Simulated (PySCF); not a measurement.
Geometry relaxation, with input and output: C₄H₄F₃N

- system: C₄H₄F₃N, SMILES NC=C=CC(F)(F)F
- method: PBE0-D3(BJ)/def2-SVP geometry optimisation, gas phase (PySCF 2.14.0)

It belongs to a series of runs on one base structure; here: H replaced by NH2.

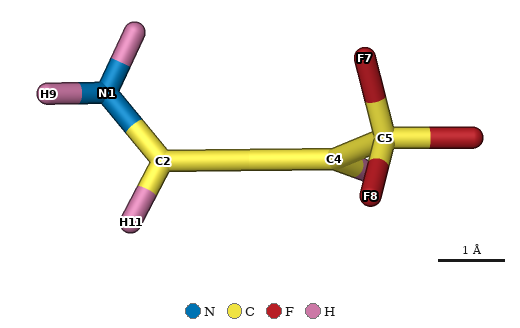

Figure 1. The structure as given in the input (stick view, seen at a tilt; atoms are numbered from 1 in the order of the input).

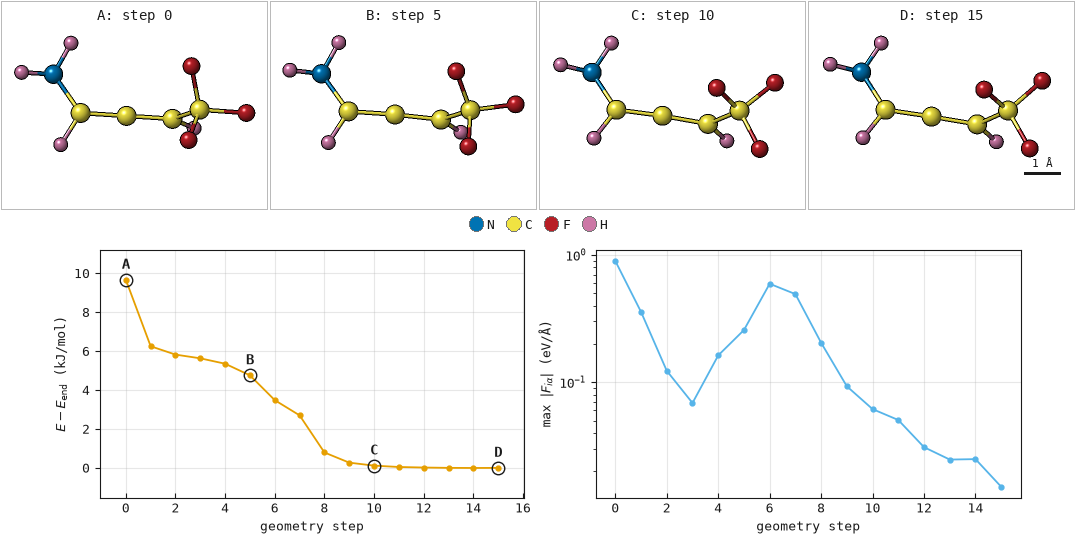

Figure 2. Frames of the relaxation (ball-and-stick view, seen at a tilt) above the curves, on which the letters mark them (steps are counted from 0).

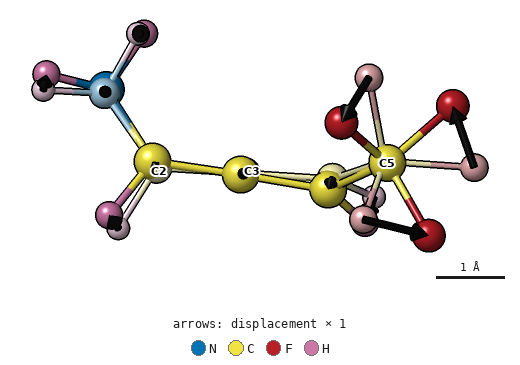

Figure 3. Start (faint) and end (solid) with the displacements as black arrows, at true length (ball-and-stick view, seen at a tilt). The two geometries are laid on each other by the best rigid fit. After 15 geometry steps the energy has fallen by 9.67 kJ/mol. The largest force component goes from 0.9 to 0.015 eV/Å. The largest move after the best rigid fit is that of F8, 1.08 Å. By element the largest moves are F 1.08 Å, H 0.44 Å, C 0.23 Å, N 0.19 Å. Among the contacts that change: C5–F7 1.349 → 1.331 Å, C2–H11 1.083 → 1.098 Å, C2–C3 1.305 → 1.317 Å, C3–C4 1.300 → 1.309 Å. Among the angles that change: C2–C3–C4 176.2° → 178.8°, C3–C4–C5 121.1° → 123.3°, C4–C5–F8 113.0° → 110.8°. (Atoms are counted from 1 in the order of the input.)

The input that produced these results follows, with the program's output.

The input
```
{"job": {"xc": "PBE0", "basis": "def2-SVP", "d3": "d3bj", "grid": 1, "kind": "geom"}, "charge": 0, "multiplicity": 1}
N     -2.525184    -0.133687    -0.068415
C     -1.330123    -0.719333    -0.434730
C     -0.176595    -0.117756    -0.542728
C      0.999320     0.435920    -0.580912
C      1.935081     0.352132     0.591782
F      3.077441     1.019411     0.376373
F      1.401771     0.864568     1.719970
F      2.283615    -0.913299     0.896908
H     -3.207516    -0.758272     0.330117
H     -2.442846     0.745972     0.419020
H     -1.404580    -1.751112    -0.756948
H      1.390815     0.974771    -1.432334
```

The first line tells a small driver script what to run in PySCF; the rest is the geometry in Å.

Run as:
```bash
OMP_NUM_THREADS=1 python <driver script> task.json out
```

The program's output
```
step   0  E = -508.15648765  max force = 0.017419
step   1  E = -508.15778894  max force = 0.006932
step   2  E = -508.15795212  max force = 0.002389
step   3  E = -508.15802518  max force = 0.001337
step   4  E = -508.15813091  max force = 0.003158
step   5  E = -508.15835833  max force = 0.004997
step   6  E = -508.15884400  max force = 0.011533
step   7  E = -508.15914162  max force = 0.009565
step   8  E = -508.15986811  max force = 0.003968
step   9  E = -508.16006727  max force = 0.001806
step  10  E = -508.16012543  max force = 0.001196
step  11  E = -508.16015217  max force = 0.000982
step  12  E = -508.16016260  max force = 0.000600
step  13  E = -508.16016919  max force = 0.000480
step  14  E = -508.16017133  max force = 0.000485
step  15  E = -508.16016975  max force = 0.000293
optimisation converged
```

Trajectory as extended XYZ (Å, eV, eV/Å), 16 frames, from step=0 to step=15
```
12
Properties=species:S:1:pos:R:3:forces:R:3 step=0 energy=-13827.64234
N    -2.5252   -0.1337   -0.0684    0.0801  -0.0856  -0.1526
C    -1.3301   -0.7193   -0.4347   -0.7535   0.2938   0.0163
C    -0.1766   -0.1178   -0.5427    0.2536  -0.0427  -0.0532
C     0.9993    0.4359   -0.5809    0.5043  -0.0318   0.5361
C     1.9351    0.3521    0.5918    0.4538  -0.1359   0.8957
F     3.0774    1.0194    0.3764   -0.2869  -0.0395  -0.2332
F     1.4018    0.8646    1.7200   -0.0385  -0.0817  -0.3999
F     2.2836   -0.9133    0.8969   -0.1919   0.2769  -0.2534
H    -3.2075   -0.7583    0.3301   -0.1479  -0.0906   0.1333
H    -2.4428    0.7460    0.4190   -0.0668   0.1372   0.1180
H    -1.4046   -1.7511   -0.7570    0.0122  -0.4942  -0.1036
H     1.3908    0.9748   -1.4323    0.1814   0.2942  -0.5036
12
Properties=species:S:1:pos:R:3:forces:R:3 step=1 energy=-13827.67775
N    -2.5476   -0.2018   -0.0950   -0.0625   0.0307   0.0168
C    -1.3391   -0.7740   -0.4374    0.0125  -0.1146  -0.0369
C    -0.1623   -0.1855   -0.4965   -0.0585   0.0511   0.0775
C     0.9983    0.4163   -0.5415    0.0889   0.0223  -0.0850
C     1.9638    0.4272    0.6155   -0.1323   0.1703  -0.3564
F     2.9645    1.2739    0.3457    0.0831  -0.0028   0.1426
F     1.3824    0.8301    1.7471    0.0375  -0.0476   0.1325
F     2.5018   -0.7714    0.8460    0.0400  -0.0617   0.0796
H    -3.2250   -0.8338    0.3138    0.0237   0.0077  -0.0087
H    -2.4938    0.6843    0.3946    0.0013  -0.0281  -0.0214
H    -1.3951   -1.8272   -0.7465   -0.0065   0.0495   0.0173
H     1.3542    0.9635   -1.4277   -0.0271  -0.0768   0.0421
12
Properties=species:S:1:pos:R:3:forces:R:3 step=2 energy=-13827.68219
N    -2.5503   -0.2052   -0.0996    0.0110   0.0168  -0.0085
C    -1.3340   -0.7687   -0.4319    0.0174  -0.0394  -0.0272
C    -0.1602   -0.1732   -0.4977   -0.0741   0.0729   0.0135
C     1.0016    0.4280   -0.5555    0.0680  -0.0132   0.0890
C     1.9581    0.4294    0.6097    0.0603   0.0866  -0.0090
F     2.9743    1.2711    0.3828   -0.0497   0.0018  -0.0289
F     1.3720    0.8086    1.7487   -0.0839   0.0374   0.0343
F     2.4878   -0.7751    0.8380    0.0415  -0.1229  -0.0548
H    -3.2186   -0.8398    0.3187    0.0025  -0.0040   0.0023
H    -2.5070    0.6876    0.3770   -0.0016   0.0048  -0.0019
H    -1.3817   -1.8248   -0.7271    0.0062  -0.0021  -0.0017
H     1.3599    0.9635   -1.4450    0.0023  -0.0388  -0.0073
12
Properties=species:S:1:pos:R:3:forces:R:3 step=3 energy=-13827.68418
N    -2.5546   -0.2018   -0.1132   -0.0120  -0.0206  -0.0168
C    -1.3370   -0.7698   -0.4331    0.0208   0.0363  -0.0047
C    -0.1643   -0.1711   -0.4888    0.0157   0.0337   0.0439
C     1.0008    0.4253   -0.5422    0.0106   0.0001   0.0066
C     1.9640    0.4299    0.6151    0.0062   0.0136   0.0643
F     2.9713    1.2816    0.3884   -0.0687  -0.0217  -0.0162
F     1.3786    0.7961    1.7607   -0.0120  -0.0086  -0.0164
F     2.5044   -0.7753    0.8275    0.0254  -0.0159  -0.0261
H    -3.2256   -0.8334    0.3050   -0.0101  -0.0022   0.0066
H    -2.5130    0.6935    0.3587    0.0020   0.0080   0.0029
H    -1.3816   -1.8266   -0.7249    0.0019  -0.0078  -0.0068
H     1.3590    0.9531   -1.4351    0.0203  -0.0148  -0.0375
12
Properties=species:S:1:pos:R:3:forces:R:3 step=4 energy=-13827.68706
N    -2.5663   -0.1969   -0.1398    0.0385   0.0030  -0.0114
C    -1.3358   -0.7548   -0.4297   -0.0123   0.0158   0.0047
C    -0.1631   -0.1556   -0.4740   -0.0125   0.0315   0.0277
C     1.0103    0.4246   -0.5299   -0.1090  -0.0311  -0.0567
C     1.9673    0.4233    0.6272   -0.0384  -0.0563   0.0910
F     2.9550    1.2995    0.4195    0.0038  -0.0027   0.0397
F     1.3680    0.7520    1.7796    0.1145  -0.1018  -0.1009
F     2.5321   -0.7811    0.8038   -0.0245   0.1624   0.0470
H    -3.2336   -0.8301    0.2825   -0.0065   0.0011   0.0031
H    -2.5426    0.7069    0.3169   -0.0032   0.0121   0.0090
H    -1.3677   -1.8157   -0.7065    0.0079  -0.0280  -0.0177
H     1.3783    0.9294   -1.4316    0.0416  -0.0060  -0.0354
12
Properties=species:S:1:pos:R:3:forces:R:3 step=5 energy=-13827.69325
N    -2.5739   -0.1786   -0.1867   -0.0088  -0.0492  -0.0018
C    -1.3388   -0.7488   -0.4312   -0.0502   0.1089   0.0346
C    -0.1671   -0.1477   -0.4517    0.0971  -0.0609   0.0111
C     1.0167    0.4111   -0.5063   -0.1782  -0.0266  -0.1384
C     1.9705    0.4157    0.6495   -0.0717  -0.1857   0.1722
F     2.9027    1.3544    0.4831    0.0924   0.0657   0.0452
F     1.3544    0.6519    1.8160    0.1509  -0.1094  -0.1644
F     2.6086   -0.7632    0.7664   -0.0764   0.2569   0.0602
H    -3.2508   -0.7979    0.2419   -0.0113   0.0106  -0.0013
H    -2.5561    0.7371    0.2466    0.0012  -0.0031   0.0063
H    -1.3619   -1.8153   -0.6885   -0.0057  -0.0053  -0.0097
H     1.3978    0.8828   -1.4209    0.0606  -0.0020  -0.0139
12
Properties=species:S:1:pos:R:3:forces:R:3 step=6 energy=-13827.70646
N    -2.6104   -0.1216   -0.3495    0.0398  -0.0167   0.0446
C    -1.3587   -0.7050   -0.4367   -0.1623   0.0791   0.0612
C    -0.1781   -0.1261   -0.3795    0.2393  -0.1466   0.0808
C     1.0437    0.3461   -0.4252   -0.1958  -0.0404  -0.3771
C     1.9909    0.3916    0.7274   -0.0742  -0.5930   0.2338
F     2.6900    1.5198    0.7229    0.1917   0.3163   0.0757
F     1.3666    0.2880    1.9054    0.1653   0.0022  -0.1559
F     2.8858   -0.6209    0.6546   -0.2717   0.3379   0.0569
H    -3.3163   -0.7024    0.0885    0.0086   0.0159  -0.0341
H    -2.6219    0.8268    0.0087   -0.0033  -0.0162  -0.0033
H    -1.3640   -1.7871   -0.6239   -0.0196   0.0153  -0.0083
H     1.4744    0.6923   -1.3746    0.0821   0.0462   0.0258
12
Properties=species:S:1:pos:R:3:forces:R:3 step=7 energy=-13827.71456
N    -2.5860   -0.0728   -0.4299   -0.0994  -0.1107   0.0718
C    -1.3568   -0.7073   -0.4455   -0.1162   0.2519   0.0476
C    -0.1711   -0.1427   -0.3590    0.2972  -0.2896  -0.1069
C     1.0604    0.3009   -0.4088   -0.1655  -0.1026  -0.2190
C     1.9656    0.3716    0.7754    0.1427  -0.4918  -0.0428
F     2.4540    1.5975    0.9309    0.1329   0.3400   0.1643
F     1.3583    0.0114    1.9059    0.1184   0.0879  -0.0403
F     3.0277   -0.4471    0.6024   -0.2843   0.2116   0.0989
H    -3.3273   -0.6034    0.0139   -0.0079   0.0143  -0.0359
H    -2.5705    0.8906   -0.1134    0.0120  -0.0355  -0.0138
H    -1.3811   -1.7957   -0.5953   -0.0492   0.0642   0.0007
H     1.5286    0.5985   -1.3585    0.0194   0.0605   0.0754
12
Properties=species:S:1:pos:R:3:forces:R:3 step=8 energy=-13827.73433
N    -2.5588   -0.0741   -0.3659   -0.1290  -0.0603   0.0348
C    -1.3511   -0.7389   -0.4583    0.0361   0.1864   0.0273
C    -0.1504   -0.1987   -0.4082    0.0974  -0.2041  -0.1706
C     1.0641    0.2862   -0.4552    0.0227   0.0919   0.1344
C     1.9473    0.3794    0.7559   -0.0078  -0.0435  -0.1113
F     2.4547    1.6112    0.8835    0.0305   0.0639  -0.0220
F     1.3094    0.0877    1.8848   -0.0561  -0.0264   0.0479
F     2.9868   -0.4600    0.6521    0.0600   0.0101   0.0045
H    -3.3064   -0.6042    0.0660   -0.0003  -0.0008  -0.0170
H    -2.5077    0.8738   -0.0095    0.0098  -0.0353  -0.0147
H    -1.4140   -1.8196   -0.6462   -0.0322   0.0550   0.0344
H     1.5281    0.6589   -1.3808   -0.0311  -0.0369   0.0524
12
Properties=species:S:1:pos:R:3:forces:R:3 step=9 energy=-13827.73975
N    -2.5707   -0.0662   -0.3964    0.0379   0.0531   0.0229
C    -1.3596   -0.7282   -0.4652    0.0010  -0.0412   0.0256
C    -0.1453   -0.2198   -0.4048   -0.0348  -0.0285  -0.0258
C     1.0732    0.2561   -0.4337    0.0858   0.0929   0.0467
C     1.9586    0.3779    0.7729   -0.0552   0.0452  -0.0476
F     2.3756    1.6433    0.9289   -0.0001  -0.0123  -0.0320
F     1.3569    0.0123    1.8998   -0.0785  -0.0394   0.0585
F     3.0574   -0.3743    0.6381    0.0520  -0.0144  -0.0244
H    -3.3251   -0.5945    0.0252    0.0135  -0.0158  -0.0161
H    -2.5280    0.8852   -0.0498   -0.0043  -0.0046  -0.0050
H    -1.4369   -1.8091   -0.6395   -0.0037  -0.0098   0.0080
H     1.5459    0.6188   -1.3574   -0.0137  -0.0252  -0.0107
12
Properties=species:S:1:pos:R:3:forces:R:3 step=10 energy=-13827.74133
N    -2.5593   -0.0664   -0.3880    0.0158   0.0232   0.0078
C    -1.3531   -0.7360   -0.4657    0.0072  -0.0190   0.0241
C    -0.1382   -0.2285   -0.4157   -0.0252  -0.0108  -0.0613
C     1.0763    0.2581   -0.4439    0.0153   0.0363   0.0615
C     1.9474    0.3812    0.7709   -0.0139   0.0597  -0.0323
F     2.3495    1.6507    0.9373   -0.0165  -0.0280   0.0062
F     1.3345    0.0006    1.8883   -0.0115  -0.0029   0.0183
F     3.0570   -0.3568    0.6433    0.0295  -0.0235  -0.0035
H    -3.3146   -0.5928    0.0336    0.0032  -0.0082  -0.0086
H    -2.5101    0.8840   -0.0404   -0.0020   0.0011  -0.0001
H    -1.4375   -1.8168   -0.6366    0.0010  -0.0114   0.0053
H     1.5500    0.6241   -1.3649   -0.0027  -0.0165  -0.0174
12
Properties=species:S:1:pos:R:3:forces:R:3 step=11 energy=-13827.74206
N    -2.5503   -0.0690   -0.3889   -0.0024  -0.0052  -0.0021
C    -1.3477   -0.7450   -0.4670    0.0020   0.0025   0.0204
C    -0.1333   -0.2366   -0.4243    0.0026   0.0035  -0.0505
C     1.0777    0.2599   -0.4469   -0.0128  -0.0095   0.0222
C     1.9390    0.3879    0.7729    0.0070   0.0396   0.0132
F     2.3144    1.6627    0.9565   -0.0055  -0.0213   0.0052
F     1.3259   -0.0168    1.8827    0.0110   0.0003  -0.0041
F     3.0644   -0.3274    0.6445   -0.0085  -0.0032   0.0006
H    -3.3086   -0.5924    0.0307   -0.0011  -0.0004  -0.0031
H    -2.4973    0.8818   -0.0432    0.0004  -0.0001   0.0016
H    -1.4363   -1.8266   -0.6311    0.0033  -0.0029   0.0026
H     1.5540    0.6228   -1.3679    0.0038  -0.0032  -0.0061
12
Properties=species:S:1:pos:R:3:forces:R:3 step=12 energy=-13827.74234
N    -2.5454   -0.0745   -0.3927   -0.0028  -0.0088  -0.0066
C    -1.3427   -0.7504   -0.4690   -0.0031  -0.0023   0.0159
C    -0.1292   -0.2397   -0.4329    0.0037   0.0193  -0.0309
C     1.0793    0.2630   -0.4484   -0.0203  -0.0219   0.0000
C     1.9319    0.3948    0.7769    0.0143   0.0038   0.0217
F     2.2899    1.6722    0.9731   -0.0060  -0.0103   0.0058
F     1.3190   -0.0278    1.8806    0.0127   0.0119  -0.0154
F     3.0668   -0.3055    0.6478   -0.0071   0.0022   0.0038
H    -3.3042   -0.5976    0.0263   -0.0014   0.0017   0.0000
H    -2.4932    0.8773   -0.0494   -0.0001  -0.0008   0.0015
H    -1.4308   -1.8331   -0.6261    0.0041   0.0005  -0.0002
H     1.5605    0.6228   -1.3681    0.0061   0.0048   0.0043
12
Properties=species:S:1:pos:R:3:forces:R:3 step=13 energy=-13827.74252
N    -2.5425   -0.0809   -0.3987   -0.0029  -0.0052  -0.0068
C    -1.3379   -0.7538   -0.4722    0.0011  -0.0065   0.0089
C    -0.1259   -0.2392   -0.4417    0.0030   0.0247  -0.0116
C     1.0815    0.2661   -0.4491   -0.0083  -0.0242  -0.0082
C     1.9256    0.4002    0.7823    0.0046  -0.0162   0.0143
F     2.2685    1.6792    0.9898    0.0034   0.0096  -0.0007
F     1.3110   -0.0359    1.8795    0.0049   0.0023  -0.0071
F     3.0683   -0.2880    0.6550   -0.0083   0.0059   0.0033
H    -3.3004   -0.6050    0.0205   -0.0020   0.0005   0.0019
H    -2.4931    0.8719   -0.0580   -0.0005   0.0000   0.0010
H    -1.4228   -1.8376   -0.6234    0.0024   0.0018  -0.0027
H     1.5696    0.6244   -1.3659    0.0027   0.0073   0.0078
12
Properties=species:S:1:pos:R:3:forces:R:3 step=14 energy=-13827.74258
N    -2.5415   -0.0869   -0.4056    0.0001  -0.0005  -0.0030
C    -1.3338   -0.7546   -0.4763    0.0007  -0.0070   0.0018
C    -0.1236   -0.2357   -0.4491   -0.0055   0.0155   0.0022
C     1.0840    0.2688   -0.4487    0.0068  -0.0114  -0.0043
C     1.9203    0.4035    0.7884   -0.0004  -0.0249  -0.0013
F     2.2556    1.6833    1.0022    0.0035   0.0163   0.0003
F     1.3023   -0.0396    1.8805   -0.0030   0.0011   0.0009
F     3.0671   -0.2786    0.6650   -0.0021   0.0036   0.0014
H    -3.2974   -0.6133    0.0143    0.0006   0.0000   0.0002
H    -2.4965    0.8668   -0.0665   -0.0004  -0.0012  -0.0004
H    -1.4137   -1.8392   -0.6244    0.0003   0.0022  -0.0031
H     1.5791    0.6271   -1.3618   -0.0006   0.0063   0.0052
12
Properties=species:S:1:pos:R:3:forces:R:3 step=15 energy=-13827.74254
N    -2.5414   -0.0903   -0.4116    0.0002   0.0029   0.0000
C    -1.3313   -0.7537   -0.4804    0.0028  -0.0032  -0.0036
C    -0.1225   -0.2315   -0.4531   -0.0026   0.0027   0.0071
C     1.0862    0.2702   -0.4474    0.0093   0.0004   0.0011
C     1.9173    0.4040    0.7936   -0.0030  -0.0151  -0.0086
F     2.2517    1.6839    1.0091    0.0035   0.0119   0.0002
F     1.2945   -0.0391    1.8828   -0.0058  -0.0030   0.0064
F     3.0646   -0.2780    0.6750   -0.0010   0.0014  -0.0001
H    -3.2957   -0.6191    0.0084    0.0005  -0.0010  -0.0012
H    -2.5001    0.8635   -0.0722   -0.0003  -0.0002  -0.0008
H    -1.4073   -1.8385   -0.6288   -0.0006   0.0004  -0.0023
H     1.5859    0.6302   -1.3574   -0.0030   0.0028   0.0017
```

Summary

```tsv
quantity	value
outcome	converged
total energy	−508.160170 hartree
dipole moment	3.50 D
point group	C1
hardware	1 CPU thread, shared host
wall time	1.8 min
peak memory	0.65 GiB
```

Hardware used: one thread of Arm Neoverse V1. The machine was shared with other jobs.
